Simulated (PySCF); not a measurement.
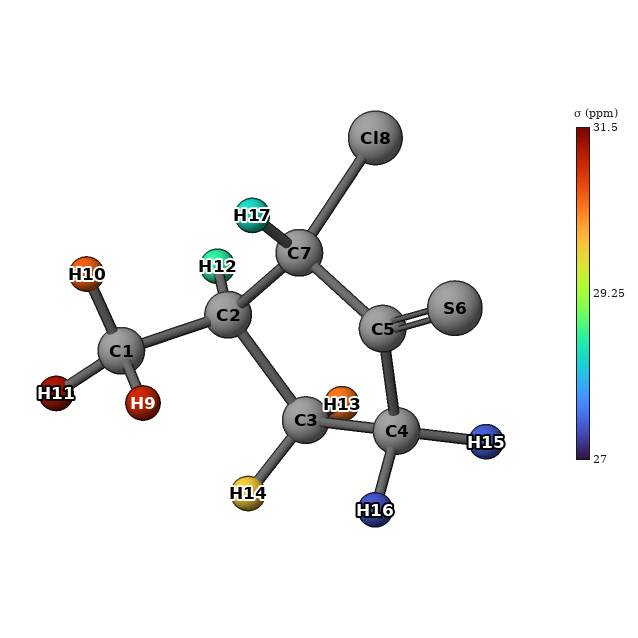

Atoms are coloured by their isotropic NMR shieldings (H only, the others grey). Geometry: a frame of a GFN2-xTB molecular-dynamics simulation, not a minimum. Method: GIAO PBE0/pcSseg-1 NMR shielding, non-relativistic, gas phase (PySCF 2.14.0).

Give the isotropic NMR shieldings of the H atoms atom by atom.

```tsv
atom	σ (ppm)
H9	31.02
H10	30.56
H11	31.21
H12	28.66
H13	30.44
H14	29.87
H15	27.48
H16	27.44
H17	28.42
```

Timing: the PBE0/pcSseg-1 NMR shielding run behind this (17 atoms in its input) took 30 s on one thread of Intel Xeon Platinum 8488C, with a peak memory of 0.88 GiB. The host was shared with other jobs.
